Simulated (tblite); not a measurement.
## Run report: CH4AlNS, property calculation

System: CH4AlNS.
Method: GFN1-xTB, R-SCC, GBSA solvent ether (tblite 0.8.0).

The geometry comes from this level: PBE0-D4/def2-TZVP.

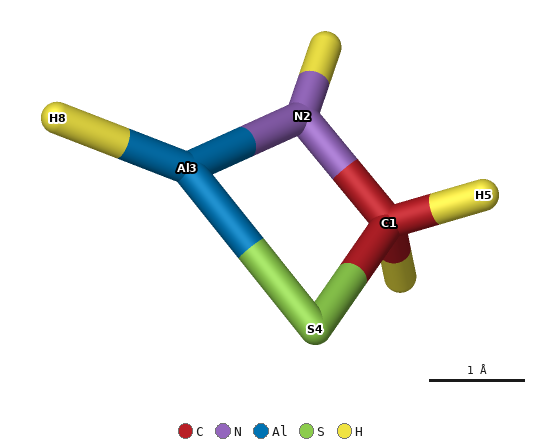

Figure 1. The structure (stick view, seen at a tilt; atoms are numbered from 1 in the order of the input). Sticks mark near contacts.

### Key numbers

| quantity | value |
| --- | --- |
| outcome | converged |
| total energy | −12.478288 hartree |
| basis functions | 34 |
| largest force | 1.198 eV/Å |
| HOMO | −10.19 eV |
| LUMO | −6.30 eV |
| dipole moment | 2.28 D |
| hardware | 1 thread of Intel Xeon (Granite Rapids), 64 GiB of memory available, shared host |
| peak memory | 0.11 GiB |

### Notes

Settings chosen away from the usual ones: accuracy; solvent; solvent_model. These settings are looser than, or depart from, a standard set-up, so the numbers are not reference values for this system.

### Input file (job.py)
```python
import json
import numpy as np
from tblite.interface import Calculator
from tblite.interface import symbols_to_numbers

geometry = """
C     -0.384000     0.821900    -0.401500
N      0.729200     0.248000     0.333700
Al     0.162000    -1.422800     0.377400
S     -1.523200    -0.604000    -0.724800
H     -0.095100     1.244800    -1.368800
H     -0.941200     1.572400     0.168100
H      1.466300     0.874500     0.606000
H      0.678200    -2.791900     0.954000
"""
lines = [l.split() for l in geometry.strip().splitlines()]
symbols = [l[0] for l in lines]
numbers = np.array(symbols_to_numbers(symbols))
positions = np.array([l[1:4] for l in lines], float) / 0.52917721

xtb = Calculator("GFN1-xTB", numbers, positions, charge=0, uhf=0)
xtb.set("accuracy", 30)
xtb.add("gbsa-solvation", "ether")
xtb.add("bond-orders")
xtb.add("molecular-multipoles")
result = xtb.singlepoint()

thr = 0.1
print(f"Energy: {result.get('energy') * 627.5095:.8f} kcal/mol")
eps = np.atleast_2d(result.get("orbital-energies")) * 27.211386
occ = np.atleast_2d(result.get("orbital-occupations"))
filled = occ.sum(axis=0) if eps.shape[0] == 1 else occ[0]
homo = np.nonzero(filled > 0.5)[0].max()
print("  MO   occupation   energy/eV")
for i in range(max(0, homo - 4), min(eps.shape[1], homo + 5)):
    print(f"{i + 1:4d} {filled[i]:10.4f} {eps[0, i]:12.4f}")
mu = result.get("dipole") * 2.541746
print(f"Dipole moment: {np.linalg.norm(mu):.4f} D, components " + " ".join(f"{c:.4f}" for c in mu))
q = result.get("charges")
print("atom     charge    atomic energy/Eh")
for i, (s, e) in enumerate(zip(symbols, result.get("energies"))):
    print(f"{s:<2}{i + 1:<3} {q[i]:9.4f} {e:14.6f}")
bo = result.get("bond-orders")
bo = bo[..., 0] if bo.ndim == 3 else bo
print("Bond orders above {}:".format(thr))
for i in range(len(symbols)):
    for k in range(i):
        if bo[i, k] > thr:
            print(f"  {symbols[k]}{k + 1}-{symbols[i]}{i + 1}  {bo[i, k]:.3f}")
print("traceless quadrupole (xx xy yy xz yz zz, e bohr^2):", np.round(result.get("quadrupole"), 4))
out = {k: np.asarray(result.get(k)).tolist() for k in ("energy", "gradient", "charges", "dipole", "orbital-energies", "orbital-occupations", "bond-orders", "energies", "quadrupole")}
out.update(symbols=symbols, positions=(positions * 0.529177210903).tolist())
json.dump(out, open("results.json", "w"))
```

Command:
```bash
python job.py
```

### The program's output
```
------------------------------------------------------------
  cycle        total energy    energy error   density error
------------------------------------------------------------
      1     -12.37260343191  -1.2454879E+01   5.6586710E-01
      2     -12.47355575814  -1.0095233E-01   2.8444475E-01
      3     -12.47498559489  -1.4298368E-03   1.1392535E-01
      4     -12.47771518884  -2.7295939E-03   3.1655754E-02
      5     -12.47827327805  -5.5808921E-04   3.2051785E-03
      6     -12.47828581037  -1.2532319E-05   1.4910949E-03
      7     -12.47828766881  -1.8584433E-06   3.1050692E-04
------------------------------------------------------------

 total:                                   0.003 sec
Energy: -7830.24405591 kcal/mol
  MO   occupation   energy/eV
   7     2.0000     -13.2729
   8     2.0000     -11.8715
   9     2.0000     -11.4853
  10     2.0000     -10.9797
  11     2.0000     -10.1925
  12     0.0000      -6.2954
  13     0.0000      -4.8035
  14     0.0000      -3.1391
  15     0.0000      -2.6449
Dipole moment: 2.2786 D, components 1.9667 0.6632 0.9402
atom     charge    atomic energy/Eh
C 1      0.1664      -2.085240
N 2     -0.5471      -3.301781
Al3      0.4102      -1.318041
S 4     -0.1991      -3.750461
H 5      0.0175      -0.514477
H 6      0.0175      -0.514475
H 7      0.2231      -0.472935
H 8     -0.0885      -0.520878
Bond orders above 0.1:
  C1-N2  0.971
  N2-Al3  1.052
  C1-S4  0.946
  Al3-S4  1.225
  C1-H5  0.980
  C1-H6  0.980
  N2-H7  0.906
  Al3-H8  0.833
traceless quadrupole (xx xy yy xz yz zz, e bohr^2): [-3.0102 -1.2494  2.8389 -3.5397 -1.5344  0.1713]
```

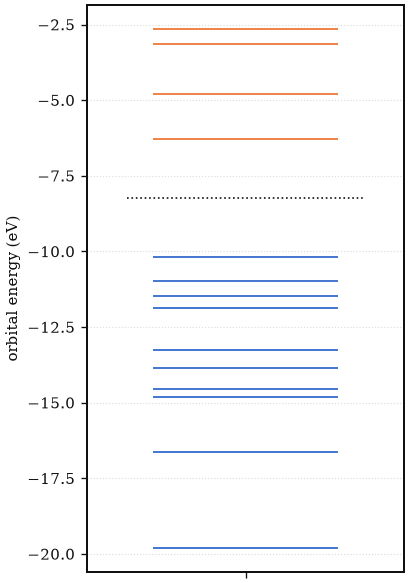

Figure 2. Orbital energies near the frontier; the dotted line parts filled from empty levels, and levels within 0.02 eV of each other stand side by side. Highest filled −10.19 eV, lowest empty −6.30 eV, 3.89 eV apart.

The tblite run behind this (8 atoms in its input) took 0.1 s on one thread of Intel Xeon 6975P-C (Granite Rapids). The machine was shared with other jobs, which can slow a run.
